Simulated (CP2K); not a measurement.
**singlet CH4FSi−: levels of theory compared**

Aim: a comparison of 4 runs (BLYP-D3(BJ)/DZVP-MOLOPT-SR-GTH, PBE/DZVP-MOLOPT-SR-GTH, PBE/TZV2P-MOLOPT-PBE-GTH, revPBE-D3(BJ)/TZV2P-MOLOPT-PBE-GTH) of singlet CH4FSi−. 

The results are computed with CP2K 2026.2.

## (1) Starting point

The species is CH4FSi− (7 atoms), meant as a singlet with charge -1. SMILES of the parent species: `[CH2][SiH2]F`. Geometry: relaxed at PBE0-D4/def2-TZVP. This is one conformer, not always the lowest. That shape belongs to the parent species and isn't relaxed for this state.

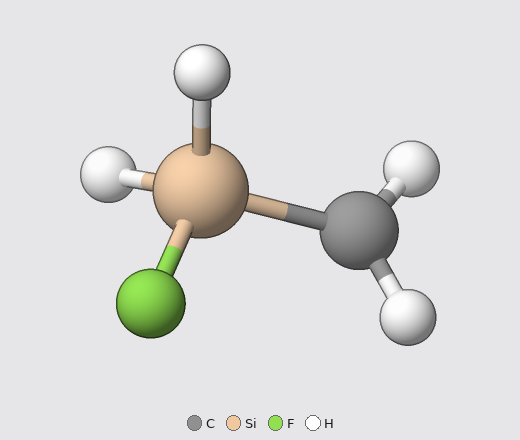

Viewed from a chosen angle; carbon grey, silicon light orange, fluorine green, hydrogen white.

## (2) A single-point energy at BLYP-D3(BJ)/DZVP-MOLOPT-SR-GTH (core potential) (run 1)

molecule.xyz

```xyz
7

C     -0.871900     0.281100    -0.615800
Si     0.588600    -0.157300     0.392500
F      0.652600    -1.749500     0.550500
H     -1.536000    -0.466000    -1.038500
H     -1.136000     1.310700    -0.837900
H      0.509900     0.430600     1.755300
H      1.854000     0.282500    -0.251700
```

job.inp

```
&GLOBAL
    PROJECT_NAME job
    RUN_TYPE ENERGY
    PRINT_LEVEL MEDIUM
&END
&FORCE_EVAL
    METHOD Quickstep
    &DFT
        BASIS_SET_FILE_NAME BASIS_MOLOPT
        POTENTIAL_FILE_NAME GTH_POTENTIALS
        CHARGE -1
        MULTIPLICITY 1
        ! Quickstep
        &QS
            METHOD GPW
            EPS_DEFAULT 1.0E-10
        &END
        &MGRID
            CUTOFF 400
            REL_CUTOFF 50
            NGRIDS 4
        &END
        ! isolated system
        &POISSON
            PERIODIC NONE
            POISSON_SOLVER WAVELET
        &END
        ! SCF settings
        &SCF
            SCF_GUESS ATOMIC
            EPS_SCF 1.0E-06
            MAX_SCF 80
            ADDED_MOS 10
            &DIAGONALIZATION
                ALGORITHM STANDARD
            &END
            &MIXING
                METHOD BROYDEN_MIXING
                ALPHA 0.3
                NBUFFER 8
            &END
        &END
        &XC
            &XC_FUNCTIONAL BLYP
            &END
            &VDW_POTENTIAL
                POTENTIAL_TYPE PAIR_POTENTIAL
                &PAIR_POTENTIAL
                    TYPE DFTD3(BJ)
                    PARAMETER_FILE_NAME dftd3.dat
                    REFERENCE_FUNCTIONAL BLYP
                    R_CUTOFF 15
                &END
            &END
        &END
        ! extra output
        &PRINT
            &MOMENTS
                PERIODIC F
                REFERENCE COM
                MAX_MOMENT 1
            &END
            &MO ON
                ENERGIES T
                OCCUPATION_NUMBERS T
                NDIGITS 6
                &EACH
                    QS_SCF 0
                &END
                ADD_LAST NUMERIC
            &END
            &HIRSHFELD OFF
            &END
        &END
    &END
    &SUBSYS
        ! vacuum box
        &CELL
            ABC [angstrom] 13.4 13.4 13.4
            PERIODIC NONE
        &END
        &TOPOLOGY
            COORD_FILE_NAME molecule.xyz
            COORD_FILE_FORMAT XYZ
            &CENTER_COORDINATES
            &END
        &END
        &KIND C
            BASIS_SET DZVP-MOLOPT-SR-GTH-q4
            POTENTIAL GTH-BLYP-q4
        &END
        &KIND Si
            BASIS_SET DZVP-MOLOPT-SR-GTH-q4
            POTENTIAL GTH-BLYP-q4
        &END
        &KIND F
            BASIS_SET DZVP-MOLOPT-SR-GTH-q7
            POTENTIAL GTH-BLYP-q7
        &END
        &KIND H
            BASIS_SET DZVP-MOLOPT-SR-GTH-q1
            POTENTIAL GTH-BLYP-q1
        &END
    &END
&END
```

On the command line:

```
$ OMP_NUM_THREADS=1 cp2k.psmp -i job.inp -o job.out
```

What it wrote:

```text
CP2K| version string:                                       CP2K version 2026.2
[...]
 GLOBAL| Method name                                                        CP2K
[...]
 GLOBAL| Run type                                                         ENERGY
[...]
 DFT| Spin restricted Kohn-Sham (RKS) calculation                            RKS
 DFT| Multiplicity                                                             1
[...]
 DFT| Charge                                                                  -1
[...]
 FUNCTIONAL| BECKE88:
 FUNCTIONAL| LYP:
[...]
 QS| Method:                                                                 GPW
[...]
 QS| Density cutoff [a.u.]:                                                200.0
[...]
 QS| Relative density cutoff [a.u.]:                                        25.0
[...]
                             - Atoms:                                          7
[...]
                             - Spherical basis functions:                     59
[...]
 Number of electrons:                                                         20
[...]
     1 NoMix/Diag. 0.30E+00   10.1     1.45569790       -35.8246539301 -3.58E+01
[...]
    50 Broy./Diag. 0.30E+00    8.1     0.00000023       -36.1805691701 -5.68E-06
  *** SCF run converged in    50 steps ***
[...]
  Overlap energy of the core charge distribution:               0.00000071309439
  Self energy of the core charge distribution:                -93.89096218531100
  Core Hamiltonian energy:                                     26.92395450575199
  Hartree energy:                                              40.07626401389274
  Exchange-correlation energy:                                 -9.28157387118244
  Dispersion energy:                                           -0.00825234637358
  Total energy:                                               -36.18056917012790
[...]
                     Mulliken Population Analysis
 #  Atom  Element  Kind  Atomic population                           Net charge
       1     C        1          4.491910                             -0.491910
       2     Si       2          3.985634                              0.014366
       3     F        3          7.416555                             -0.416555
       4     H        4          1.040657                             -0.040657
       5     H        4          1.044913                             -0.044913
       6     H        4          1.009975                             -0.009975
       7     H        4          1.010357                             -0.010357
 # Total charge                             20.000000                 -1.000000
[...]
  Dipole moment [Debye]
    X=  0.2462388E+01 Y= -0.1692330E+01 Z=  0.1770743E+01  Total=      3.4731634
 ENERGY| Total FORCE_EVAL ( QS ) energy [hartree]            -36.180569170127896
[...]
```

It took 7.1 min on 1 thread of Intel Xeon at 2.70GHz, shared host; peak memory 2.9 GiB.

## (3) The energy at PBE/DZVP-MOLOPT-SR-GTH (core potential) (run 2)

calc.inp

```
&GLOBAL
    PROJECT_NAME calc
    RUN_TYPE ENERGY
    PRINT_LEVEL MEDIUM
&END GLOBAL

&FORCE_EVAL
    METHOD QUICKSTEP
    &DFT
        BASIS_SET_FILE_NAME BASIS_MOLOPT
        POTENTIAL_FILE_NAME GTH_POTENTIALS
        CHARGE -1
        ! Quickstep
        &QS
            METHOD GPW
            EPS_DEFAULT 1.0E-10
        &END QS
        ! real-space grids
        &MGRID
            CUTOFF 400
            REL_CUTOFF 50
            NGRIDS 4
        &END MGRID
        &POISSON
            PERIODIC NONE
            POISSON_SOLVER WAVELET
        &END POISSON
        ! self-consistent field
        &SCF
            SCF_GUESS ATOMIC
            EPS_SCF 1.0E-06
            MAX_SCF 150
            ADDED_MOS 3
            &DIAGONALIZATION
                ALGORITHM STANDARD
            &END DIAGONALIZATION
            &MIXING
                METHOD BROYDEN_MIXING
                ALPHA 0.4
                NBUFFER 8
            &END MIXING
        &END SCF
        &XC
            &XC_FUNCTIONAL PBE
            &END XC_FUNCTIONAL
        &END XC
        ! extra output
        &PRINT
            &MOMENTS
                PERIODIC F
                REFERENCE COM
                MAX_MOMENT 1
            &END MOMENTS
            &MO ON
                ENERGIES T
                OCCUPATION_NUMBERS T
                NDIGITS 6
                &EACH
                    QS_SCF 0
                &END EACH
                ADD_LAST NUMERIC
            &END MO
            &HIRSHFELD OFF
            &END HIRSHFELD
        &END PRINT
    &END DFT
    &SUBSYS
        ! box in angstrom
        &CELL
            ABC 13.4 13.4 13.4
            PERIODIC NONE
        &END CELL
        &COORD
            C     -0.871900     0.281100    -0.615800
            Si     0.588600    -0.157300     0.392500
            F      0.652600    -1.749500     0.550500
            H     -1.536000    -0.466000    -1.038500
            H     -1.136000     1.310700    -0.837900
            H      0.509900     0.430600     1.755300
            H      1.854000     0.282500    -0.251700
        &END COORD
        &TOPOLOGY
            &CENTER_COORDINATES
            &END CENTER_COORDINATES
        &END TOPOLOGY
        &KIND C
            BASIS_SET DZVP-MOLOPT-SR-GTH-q4
            POTENTIAL GTH-PBE-q4
        &END KIND
        &KIND Si
            BASIS_SET DZVP-MOLOPT-SR-GTH-q4
            POTENTIAL GTH-PBE-q4
        &END KIND
        &KIND F
            BASIS_SET DZVP-MOLOPT-SR-GTH-q7
            POTENTIAL GTH-PBE-q7
        &END KIND
        &KIND H
            BASIS_SET DZVP-MOLOPT-SR-GTH-q1
            POTENTIAL GTH-PBE-q1
        &END KIND
    &END SUBSYS
&END FORCE_EVAL
```

On the command line:

```
$ OMP_NUM_THREADS=1 cp2k.psmp -i calc.inp > calc.out 2>&1
```

What it wrote:

```text
CP2K| version string:                                       CP2K version 2026.2
[...]
 GLOBAL| Method name                                                        CP2K
[...]
 GLOBAL| Run type                                                         ENERGY
[...]
 DFT| Spin restricted Kohn-Sham (RKS) calculation                            RKS
 DFT| Multiplicity                                                             1
[...]
 DFT| Charge                                                                  -1
[...]
 FUNCTIONAL| PBE:
 QS| Method:                                                                 GPW
[...]
 QS| Density cutoff [a.u.]:                                                200.0
[...]
 QS| Relative density cutoff [a.u.]:                                        25.0
[...]
                             - Atoms:                                          7
[...]
                             - Spherical basis functions:                     59
[...]
 Number of electrons:                                                         20
[...]
     1 NoMix/Diag. 0.40E+00    9.8     1.43870070       -35.8672297385 -3.59E+01
[...]
    19 Broy./Diag. 0.40E+00    9.0     0.00000058       -36.2219317571  3.09E-06
  *** SCF run converged in    19 steps ***
[...]
  Overlap energy of the core charge distribution:               0.00000073077437
  Self energy of the core charge distribution:                -93.54732891274665
  Core Hamiltonian energy:                                     26.83131791495261
  Hartree energy:                                              39.81888344876700
  Exchange-correlation energy:                                 -9.32480493879998
  Total energy:                                               -36.22193175705266
[...]
                     Mulliken Population Analysis
 #  Atom  Element  Kind  Atomic population                           Net charge
       1     C        1          4.518385                             -0.518385
       2     Si       2          4.048684                             -0.048684
       3     F        3          7.401702                             -0.401702
       4     H        4          1.024072                             -0.024072
       5     H        4          1.028144                             -0.028144
       6     H        4          0.989433                              0.010567
       7     H        4          0.989579                              0.010421
 # Total charge                             20.000000                 -1.000000
[...]
  Dipole moment [Debye]
    X=  0.2406394E+01 Y= -0.1696178E+01 Z=  0.1734940E+01  Total=      3.4172749
 ENERGY| Total FORCE_EVAL ( QS ) energy [hartree]            -36.221931757052658
[...]
```

It took 3 min on 1 thread of Intel Xeon at 2.70GHz, shared host; peak memory 2.8 GiB.

Run 3 isn't shown in full; the table further down has it.

## (4) A single-point energy at revPBE-D3(BJ)/TZV2P-MOLOPT-PBE-GTH (core potential) (run 4)

run.inp

```
&GLOBAL
    PROJECT_NAME run
    RUN_TYPE ENERGY
    PRINT_LEVEL MEDIUM
&END GLOBAL

&FORCE_EVAL
    METHOD Quickstep
    &DFT
        BASIS_SET_FILE_NAME BASIS_MOLOPT_UZH
        POTENTIAL_FILE_NAME POTENTIAL_UZH
        CHARGE -1
        MULTIPLICITY 1
        &QS
            METHOD GPW
            EPS_DEFAULT 1.0E-10
        &END QS
        &MGRID
            CUTOFF 400
            REL_CUTOFF 50
            NGRIDS 4
        &END MGRID
        &POISSON
            PERIODIC NONE
            POISSON_SOLVER WAVELET
        &END POISSON
        &SCF
            SCF_GUESS ATOMIC
            EPS_SCF 1.0E-06
            MAX_SCF 80
            ADDED_MOS 5
            &DIAGONALIZATION
                ALGORITHM STANDARD
            &END DIAGONALIZATION
            &MIXING
                METHOD BROYDEN_MIXING
                ALPHA 0.3
                NBUFFER 8
            &END MIXING
        &END SCF
        &XC
            &XC_FUNCTIONAL
                &PBE
                    PARAMETRIZATION REVPBE
                &END PBE
            &END XC_FUNCTIONAL
            &VDW_POTENTIAL
                POTENTIAL_TYPE PAIR_POTENTIAL
                &PAIR_POTENTIAL
                    TYPE DFTD3(BJ)
                    PARAMETER_FILE_NAME dftd3.dat
                    REFERENCE_FUNCTIONAL revPBE
                    R_CUTOFF 15
                &END PAIR_POTENTIAL
            &END VDW_POTENTIAL
        &END XC
        &PRINT
            &MOMENTS
                PERIODIC F
                REFERENCE COM
                MAX_MOMENT 1
            &END MOMENTS
            &MO ON
                ENERGIES T
                OCCUPATION_NUMBERS T
                NDIGITS 6
                &EACH
                    QS_SCF 0
                &END EACH
                ADD_LAST NUMERIC
            &END MO
            &HIRSHFELD OFF
            &END HIRSHFELD
        &END PRINT
    &END DFT
    &SUBSYS
        &CELL
            ABC [angstrom] 13.4 13.4 13.4
            PERIODIC NONE
        &END CELL
        &COORD
            C      5.669100     7.200500     5.725800
            Si     7.129600     6.762100     6.734100
            F      7.193600     5.169900     6.892100
            H      5.005000     6.453400     5.303100
            H      5.405000     8.230100     5.503700
            H      7.050900     7.350000     8.096900
            H      8.395000     7.201900     6.089900
        &END COORD
        &KIND C
            BASIS_SET TZV2P-MOLOPT-PBE-GTH-q4
            POTENTIAL GTH-PBE-q4
        &END KIND
        &KIND Si
            BASIS_SET TZV2P-MOLOPT-PBE-GTH-q4
            POTENTIAL GTH-PBE-q4
        &END KIND
        &KIND F
            BASIS_SET TZV2P-MOLOPT-PBE-GTH-q7
            POTENTIAL GTH-PBE-q7
        &END KIND
        &KIND H
            BASIS_SET TZV2P-MOLOPT-PBE-GTH-q1
            POTENTIAL GTH-PBE-q1
        &END KIND
    &END SUBSYS
&END FORCE_EVAL
```

On the command line:

```
$ OMP_NUM_THREADS=1 cp2k.psmp -i run.inp > run.out 2>&1
```

What it wrote, shortened:

```text
CP2K| version string:                                       CP2K version 2026.2
[...]
 GLOBAL| Method name                                                        CP2K
[...]
 GLOBAL| Run type                                                         ENERGY
[...]
 DFT| Spin restricted Kohn-Sham (RKS) calculation                            RKS
 DFT| Multiplicity                                                             1
[...]
 DFT| Charge                                                                  -1
[...]
 FUNCTIONAL| PBE:
[...]
 QS| Method:                                                                 GPW
[...]
 QS| Density cutoff [a.u.]:                                                200.0
[...]
 QS| Relative density cutoff [a.u.]:                                        25.0
[...]
                             - Atoms:                                          7
[...]
                             - Spherical basis functions:                    143
[...]
 Number of electrons:                                                         20
[...]
     1 NoMix/Diag. 0.30E+00    9.6     0.90818657       -36.2599453109 -3.63E+01
[...]
    22 Broy./Diag. 0.30E+00    9.8     0.00000090       -36.3057494296  9.16E-07
  *** SCF run converged in    22 steps ***
[...]
  Overlap energy of the core charge distribution:               0.00000075015312
  Self energy of the core charge distribution:                -93.56860577591108
  Core Hamiltonian energy:                                     26.73065201475340
  Hartree energy:                                              39.87826075120520
  Exchange-correlation energy:                                 -9.33637954913402
  Dispersion energy:                                           -0.00967762069805
  Total energy:                                               -36.30574942963144
[...]
                     Mulliken Population Analysis
 #  Atom  Element  Kind  Atomic population                           Net charge
       1     C        1          4.789211                             -0.789211
       2     Si       2          3.599939                              0.400061
       3     F        3          7.412167                             -0.412167
[...]
  Dipole moment [Debye]
    X=  0.2535925E+01 Y= -0.1930405E+01 Z=  0.1827859E+01  Total=      3.6740237
 ENERGY| Total FORCE_EVAL ( QS ) energy [hartree]            -36.305749429631440
[...]
```

It took 3.3 min on 1 thread of Intel Xeon at 2.70GHz, shared host; peak memory 2.8 GiB.

## (5) All runs side by side

| run | level | core potential | iteration cap | energy (Eh) | HOMO energy (eV) | LUMO energy (eV) | HOMO–LUMO gap (eV) | wall time |
| --- | --- | --- | --- | --- | --- | --- | --- | --- |
| 1 | BLYP-D3(BJ)/DZVP-MOLOPT-SR-GTH (core potential) | GTH-BLYP | 80 | -36.180569 | 3.30 | 5.55 | 2.25 | 7.1 min |
| 2 | PBE/DZVP-MOLOPT-SR-GTH (core potential) | GTH-PBE | 150 | -36.221932 | 3.10 | 5.37 | 2.26 | 3 min |
| 3 | PBE/TZV2P-MOLOPT-PBE-GTH (core potential) | GTH-PBE | 100 | -36.246784 | 2.43 | 4.41 | 1.99 | 3.5 min |
| 4 | revPBE-D3(BJ)/TZV2P-MOLOPT-PBE-GTH (core potential) | GTH-PBE | 80 | -36.305749 | 2.49 | 4.50 | 2.01 | 3.3 min |

## (6) Results

| quantity | value |
| --- | --- |
| run 4: total energy | -36.30575 Eh |
| run 4: HOMO energy | 2.49 eV |
| run 4: LUMO energy | 4.50 eV |
| run 4: HOMO–LUMO gap (to an unbound level, set by the basis) | 2.01 eV |
| run 4: dispersion energy | -25.41 kJ/mol |

**Reading.** The HOMO–LUMO gap runs from 1.99 eV (PBE/TZV2P-MOLOPT-PBE-GTH) to 2.26 eV (PBE/DZVP-MOLOPT-SR-GTH). The empty levels of an anion lie above zero and hang on the basis. Totals of different functionals can't be ranked against each other. In runs 1, 2, 3, 4 the HOMO lies above zero, so the outermost electron may be held by the basis alone. All runs together took 17 min, the longest 7.1 min.
